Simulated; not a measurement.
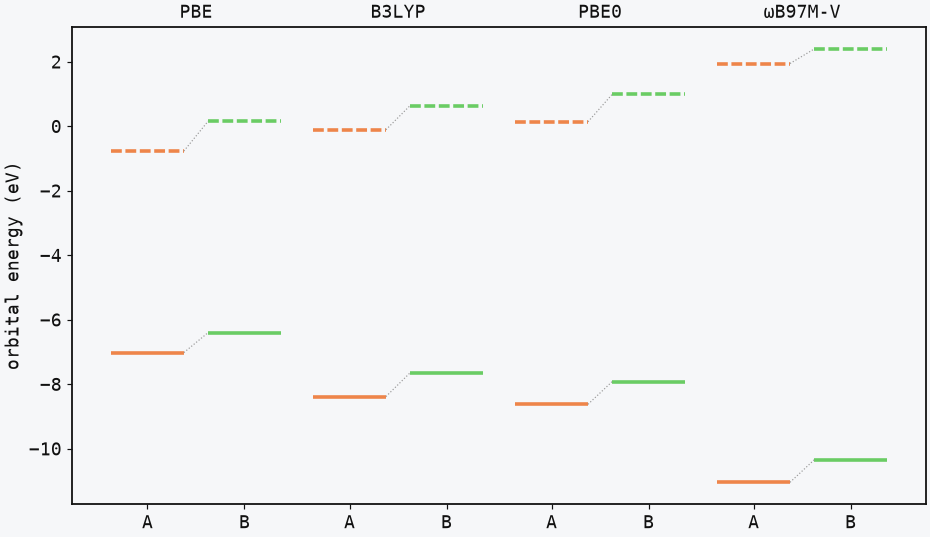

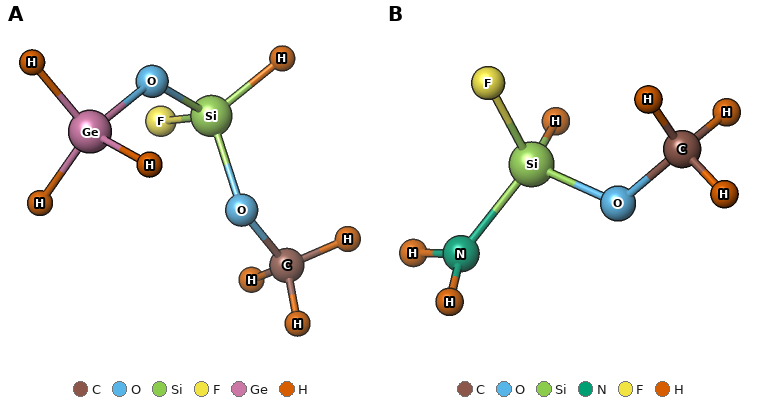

One change: A, CH₇FGeO₂Si (SMILES CO[Si@@H](F)[O][GeH3]), becomes B, CH₆FNOSi (SMILES CO[Si@@H](N)F). GeH₃O (bound through O) on Si is replaced by NH₂. HOMO (solid) and LUMO (dashed) computed in def2-TZVPP at PBE0-D4/def2-TZVP geometries, both minima by their frequencies, gas phase. Empty levels above zero depend strongly on the basis.

> What does the change do to HOMO and LUMO?

PBE: the HOMO rises by 0.62 eV, the LUMO rises by 0.93 eV, and the separation goes from 6.25 to 6.56 eV. B3LYP: the HOMO rises by 0.74 eV, the LUMO rises by 0.75 eV, and the separation goes from 8.28 to 8.29 eV. PBE0: the HOMO rises by 0.71 eV, the LUMO rises by 0.85 eV, and the separation goes from 8.76 to 8.91 eV. ωB97M-V: the HOMO rises by 0.70 eV, the LUMO rises by 0.45 eV, and the separation goes from 12.99 to 12.74 eV.

> Do the functionals agree on the effect?

They agree on the direction for both levels; the HOMO shift lies between 0.62 and 0.74 eV and the LUMO shift between 0.45 and 0.93 eV, while the separations themselves differ by up to 6.7 eV between functionals.

Note: one conformer of each flexible molecule.
